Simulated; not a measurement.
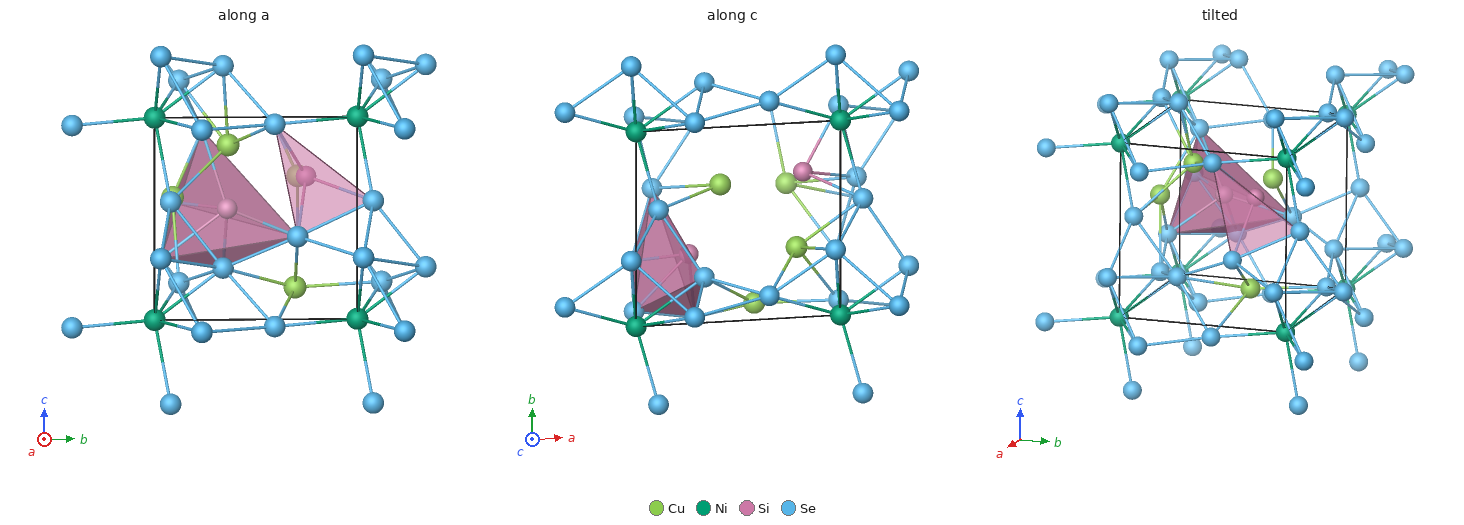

The image is a polyhedral drawing of a crystal, viewed along the a axis, along the c axis and slightly off an axis. One simulation cell is framed, with atoms on its boundary repeated. Some atoms of the next cells are drawn as well. Cell: a = 6.818 Å, b = 6.481 Å, c = 6.459 Å, α = 89.72°, β = 91.44°, γ = 86.77°.

- The stoichiometry is Cu4Si2NiSe7.
- There is no symmetry operation other than the lattice translations (P1).
- The atoms show no order inside the cell.
- Cell content 4 Cu, 2 Si, 1 Ni, 7 Se; Z = 1.

Where the cell comes from: a made-up disordered cell. No relaxation was applied. It was run through an electronic-structure code as a DFT input.

At this level of theory the cell isn't at rest (force components up to 2.3 eV/Å), so its distances can differ from those at equilibrium, the more so the softer the solid.

The run behind this (14 atoms in its input) took 18 s (wall time) on 2 threads (processor not recorded). The program was a development build.
